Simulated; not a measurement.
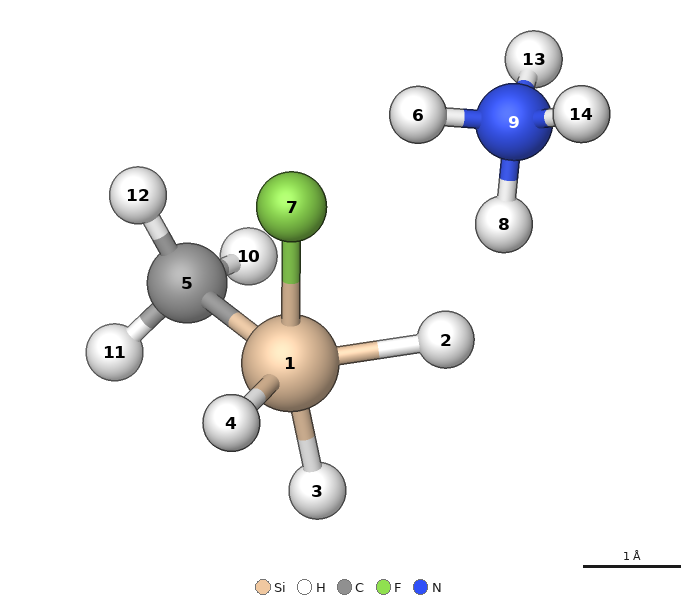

Source: calculation with the program.

The atoms are numbered. Geometry: start.

Describe the coordination of atom 1.

Si1 has 5 neighbours (H2 at 1.62, H3 at 1.54, H4 at 1.50, C5 at 1.90, F7 at 1.88 Å); the arrangement is trigonal bipyramidal.

What is the geometry at C5?

C5 has 4 neighbours (Si1 at 1.90, H10 at 1.10, H11 at 1.10, H12 at 1.10 Å); the arrangement is tetrahedral.

The PBE0-D4/def2-SVP run behind this (14 atoms in its input) needed 46 s of wall time on 8 threads of Arm Neoverse V2. The host was shared with other jobs. The program was a development build.
